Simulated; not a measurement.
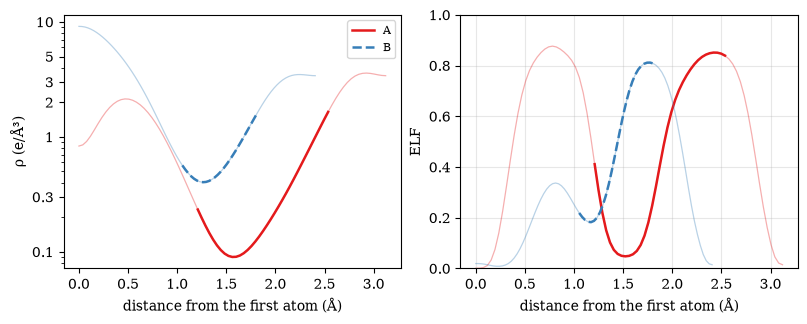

RbTl$_{2}$N. Valence charge density (pseudo) and electron localisation function along straight lines between neighbouring atoms. Thin, pale parts lie inside the atomic spheres.

Space group Cmcm; a generated structure, not necessarily the stable one; not relaxed (largest force 0.3 eV/Å).

The calculation used DFT r2SCAN, scalar-relativistic, plane waves, PAW.

The density is the valence pseudo-density of a PAW calculation; it isn't the true density close to the nuclei.

**Which curve belongs to which contact (Rb–N and Tl–N)? The first atom named is at distance zero.**

Curve A: Rb–N (3.12 Å): ρ is about 0.09 e/Å³ halfway; the ELF is about 0.05 at the midpoint (a closed-shell, largely ionic contact). Curve B: Tl–N (2.41 Å): ρ is about 0.42 e/Å³ halfway; the ELF peaks at about 0.80 in the valence shell of N, 0.6 Å from its nucleus, and drops to about 0.20 between the two atoms (no shared electron pair shows on this line).

Cost: the r2SCAN single point behind this (8 atoms in its input) needed 15 min (wall time) on one thread of Intel Xeon at 2.5 GHz (Skylake/Cascade Lake), with a peak memory of 2.2 GiB. The host was shared with other jobs. The program was a development build.
